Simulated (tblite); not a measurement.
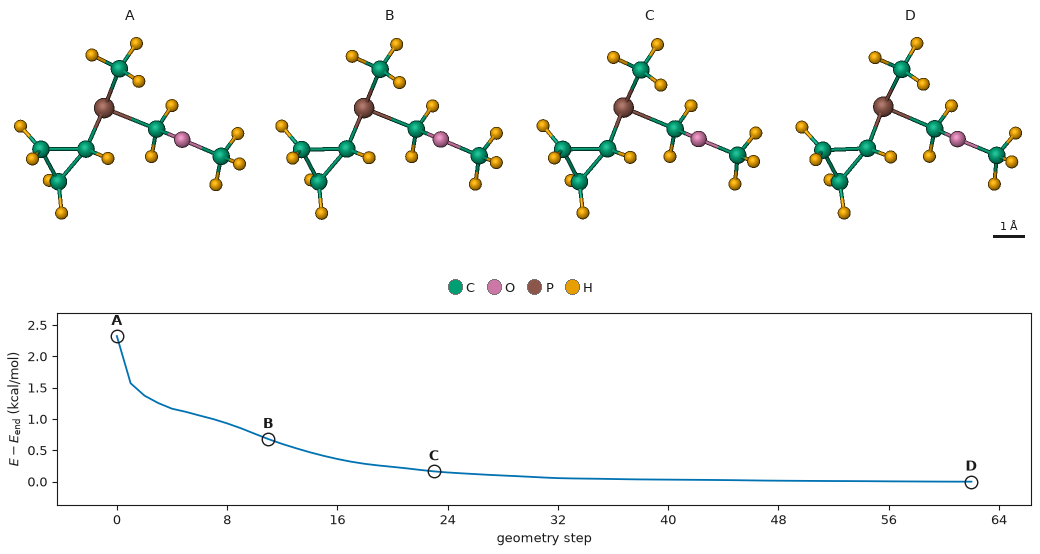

Frames of a relaxation of C$_{6}$H$_{13}$OP, marked on the history of the run. A ball-and-stick model, seen at a tilt.

All numbers below come from GFN2-xTB geometry optimisation, gas phase (tblite 0.8.0). 

> Describe the path.

Over 62 geometry steps the energy falls by 2.32 kcal/mol. An H atom moves most after the best rigid fit: 0.31 Å. Largest moves by element: H 0.31 Å, C 0.18 Å, O 0.16 Å, P 0.07 Å. Near-neighbour distances that change, for instance: C–O 1.436 → 1.402 Å, C–H 1.085 → 1.103 Å, C–P 1.835 → 1.849 Å, C–C 1.490 → 1.502 Å. Among the angles between lasting bonds that change: O–C–P 116.4° → 110.3°, P–C–H 112.9° → 110.2°, H–C–H 110.8° → 108.6°. From step 0 to 11: an H atom moves most (0.13 Å), energy −1.65 kcal/mol. From step 11 to 23: an H atom moves most (0.12 Å), energy −0.51 kcal/mol. From step 23 to 62: an H atom moves most (0.11 Å), energy −0.16 kcal/mol.

Time and hardware: the GFN2-xTB geometry optimisation behind this (21 atoms in its input) needed 0.35 s on one thread of Intel Xeon 6975P-C, with a peak memory of 0.18 GiB. The host was shared, so the time is rough.
